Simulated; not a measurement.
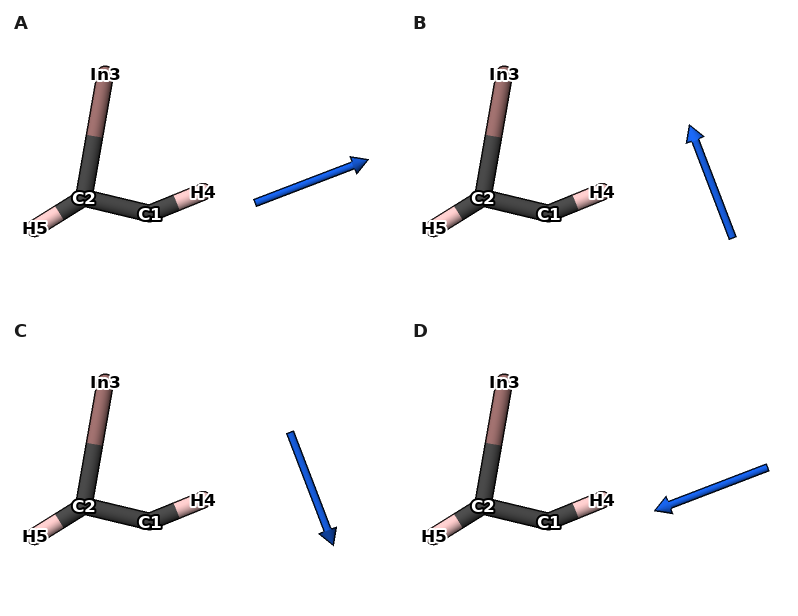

The same molecule four times, each with an arrow. The species is neutral and a spin doublet. The geometry was computed by an optimisation with PBE-D4/def2-SVP. No frequency run is at hand to confirm it as a minimum. Method: UKS PBE-D4/def2-SVP, core potentials on In.

**Which arrow points along the dipole moment, from the negative to the positive end?**

B. The dipole moment is 1.01 D; it points from the side of C1, H4 to the side of In3 (the outermost atoms at the two ends).

The run behind this (5 atoms in its input) needed 27 s of wall time on 2 threads of Arm Neoverse V2. The host was shared with other jobs. The program was a development build.
